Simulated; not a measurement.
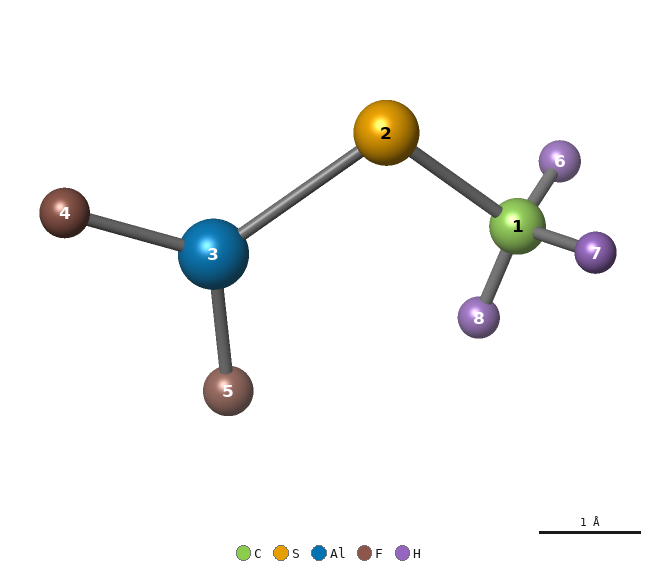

Source: calculation with the program.

The view is orthographic, and the bar gives the scale. The species has charge +1 and is a spin doublet. Geometry: the geometry of the neutral molecule.

Reconstruct the coordinates (Å) as seen: x to the right, y up, z towards the viewer, origin at the mean of the atomic positions.

```xyz
8
CH3AlF2S
C    1.36   0.17  -0.17
S    0.06   1.10   0.71
Al  -1.66  -0.11   0.28
F   -3.14   0.30   0.85
F   -1.51  -1.46  -0.63
H    1.78   0.82  -0.94
H    2.14  -0.09   0.54
H    0.98  -0.74  -0.64
```

Run time: the PBE-D4/def2-TZVPP run behind this (8 atoms in its input) needed 18 s of wall time on 2 threads (processor not recorded). The program was a development build.
